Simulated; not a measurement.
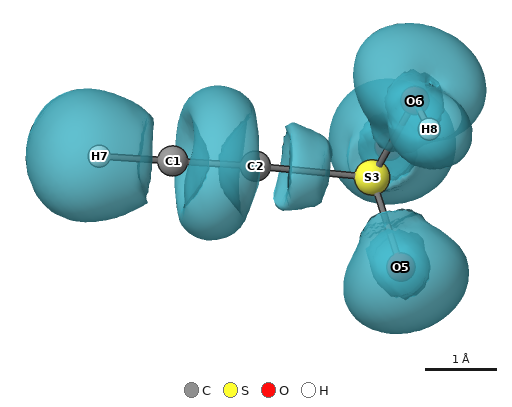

Figure 1: C₂H₂O₃S (SMILES C#CS(=O)(=O)O). Isosurface of the ELF at 0.75 (cyan), seen from one side. Only the valence region is drawn (cores and ρ < 0.01 e/Å³ removed).

Geometry: PBE0-D4/def2-TZVP.

These are results of RKS PBE0-D4/def2-TZVPP, not measurements.

The calculation's input:

```
crystal:
  periodic: [false, false, false]
  atoms:
    - {symbol: C, position_ang: [1.485663, -1.300494, -0.628575]}
    - {symbol: C, position_ang: [0.678258, -0.450249, -0.377725]}
    - {symbol: S, position_ang: [-0.421377, 0.808555, -0.043958]}
    - {symbol: O, position_ang: [-0.896652, 1.314708, -1.276404]}
    - {symbol: O, position_ang: [0.157491, 1.637824, 0.956548]}
    - {symbol: O, position_ang: [-1.621413, 0.011927, 0.605397]}
    - {symbol: H, position_ang: [2.201794, -2.057035, -0.854825]}
    - {symbol: H, position_ang: [-1.491563, -0.022235, 1.563642]}
basis:
  gaussian: {orbitals: def2-TZVPP}
hamiltonian: {xc: pbe0, dispersion: d4}
output: {orbitals: {seedname: orbitals}}
```

Command:

```sh
dft run in.yaml --threads 4 --pin off --events-out ev --progress --plain --max-ram 10444MiB
```

**Describe the localisation domains.**

The surface consists of one region between bonded C–C atoms (shared pairs), one region between bonded C–S atoms (shared pairs), one region around a hydrogen nucleus, two regions on O in which the atom's valence shell and bonds are merged and one joined region spread over several atoms (H, O), in which their bonds and any lone pairs are merged. Along the contacts the grid gives the following. C–C (1.20 Å): the ELF peaks at about 0.85 between the atoms (a multiple bond). S–O (1.41 Å): the ELF peaks at about 0.80 between the atoms; a short, strongly polar bond.

Cost: the PBE0-D4/def2-TZVPP single point behind this (8 atoms in its input) needed 2.3 s on 4 threads of Arm Neoverse V1. The host was shared with other jobs. The program was a development build.
